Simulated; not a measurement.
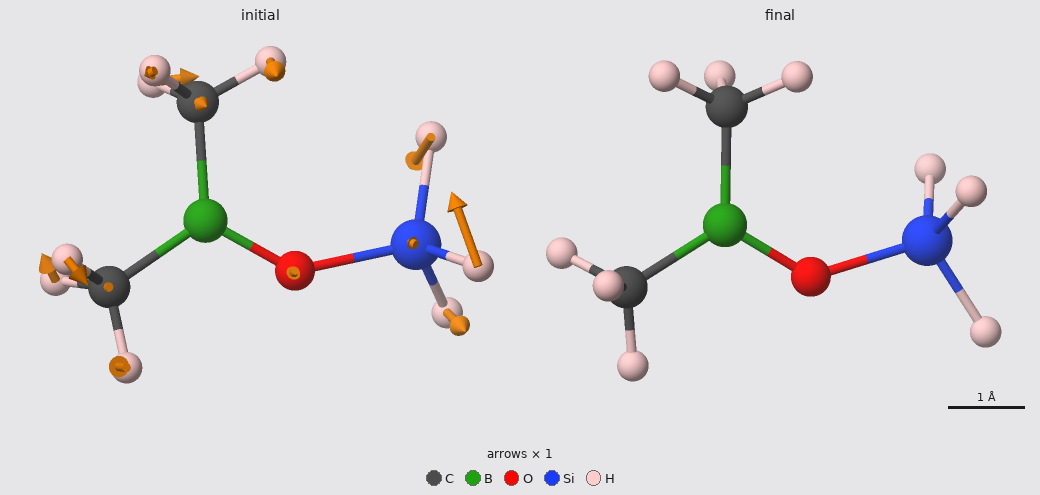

The structure of C₂H₉BOSi before (left) and after (right) a relaxation, at one scale. The orange arrows give the displacements, at their true length.

The picture is a ball-and-stick view, seen at a tilt.

The start comes from PBE-D4/def2-SVP.

These are results of RKS PBE0-D4/def2-TZVP, not measurements.

Input
```yaml
crystal:
  periodic: [false, false, false]
  atoms:
    - {symbol: C, position_ang: [-1.443825, 0.597852, -0.229112]}
    - {symbol: B, position_ang: [-0.293204, -0.439550, 0.107938]}
    - {symbol: C, position_ang: [-0.623233, -1.958133, 0.401571]}
    - {symbol: O, position_ang: [1.033741, -0.072646, 0.127251]}
    - {symbol: Si, position_ang: [1.977791, 1.297735, -0.135186]}
    - {symbol: H, position_ang: [-2.271794, 0.520524, 0.507324]}
    - {symbol: H, position_ang: [-1.900641, 0.329741, -1.208198]}
    - {symbol: H, position_ang: [-1.127143, 1.658118, -0.288494]}
    - {symbol: H, position_ang: [-1.048854, -2.428959, -0.512861]}
    - {symbol: H, position_ang: [0.263002, -2.546919, 0.708692]}
    - {symbol: H, position_ang: [-1.411741, -2.061631, 1.177281]}
    - {symbol: H, position_ang: [3.077987, 0.911820, -1.079476]}
    - {symbol: H, position_ang: [1.191066, 2.436220, -0.727532]}
    - {symbol: H, position_ang: [2.563948, 1.726427, 1.179501]}
basis:
  gaussian: {orbitals: def2-TZVP}
hamiltonian: {xc: pbe0, dispersion: d4}
relax: {f_tol: 0.005, max_steps: 150}
```

### Summarise the run.

After 45 accepted moves (51 points after the start) the energy has fallen by 8.27 kJ/mol. The largest force component goes from 0.77 to 0.0024 eV/Å. The line search rejected the trial steps at points 14, 27, 29, 37, 38, 41 of the run, counted from 0. The forces were under the threshold at step 46 (counted from 0), but the run went on from there. The largest move after the best rigid fit is that of H14, 1.07 Å. Largest moves by element: H 1.07 Å, C 0.22 Å, O 0.19 Å, Si 0.16 Å, B 0.07 Å. Some distances before and after: O4–Si5 1.685 → 1.649 Å, Si5–H12 1.500 → 1.481 Å, C1–H6 1.111 → 1.092 Å, Si5–H13 1.505 → 1.486 Å. Among the angles between lasting bonds that change: B2–O4–Si5 139.0° → 132.7°, B2–C3–H11 111.5° → 108.8°, B2–C1–H6 110.8° → 113.1°. Among other motions, groups turn about O4–Si5 by about 50°, C1–B2 by about 30°, B2–C3 by about 20°.

Cost: the PBE0-D4/def2-TZVP relaxation behind this (14 atoms in its input) needed 5 min of wall time on 4 threads (processor not recorded). The program was a development build.
